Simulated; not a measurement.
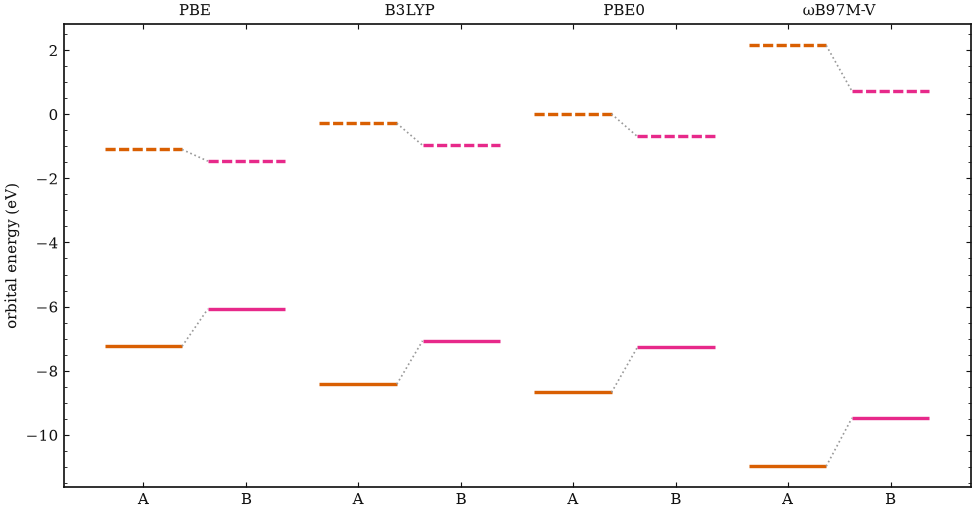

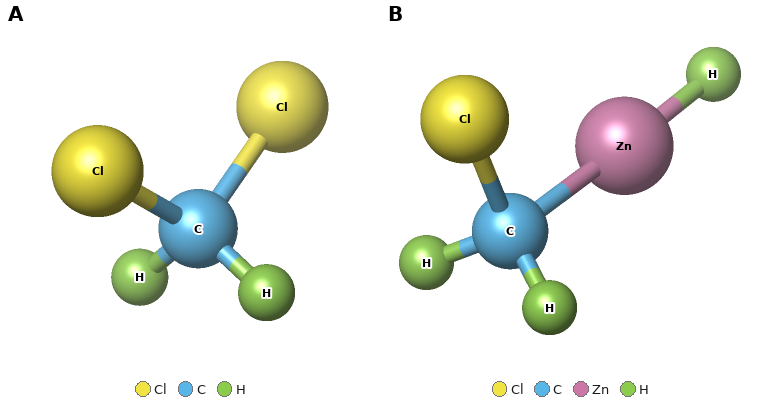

One change: A, CH₂Cl₂ (SMILES ClCCl), becomes B, CH₃ClZn (SMILES Cl[CH2][ZnH]). Cl on C is replaced by ZnH. HOMO (solid) and LUMO (dashed) computed in def2-TZVPP at PBE0-D4/def2-TZVP geometries, both minima by their frequencies, gas phase. Empty levels above zero depend strongly on the basis.

> What does the change do to HOMO and LUMO?

PBE: the HOMO rises by 1.16 eV, the LUMO falls by 0.36 eV, and the separation goes from 6.14 to 4.61 eV. B3LYP: the HOMO rises by 1.36 eV, the LUMO falls by 0.69 eV, and the separation goes from 8.14 to 6.10 eV. PBE0: the HOMO rises by 1.40 eV, the LUMO falls by 0.70 eV, and the separation goes from 8.69 to 6.58 eV. ωB97M-V: the HOMO rises by 1.51 eV, the LUMO falls by 1.43 eV, and the separation goes from 13.12 to 10.19 eV.

> Do the functionals agree on the effect?

They agree on the direction for both levels; the HOMO shift lies between 1.16 and 1.51 eV and the LUMO shift between −1.43 and −0.36 eV, while the separations themselves differ by up to 7.0 eV between functionals.
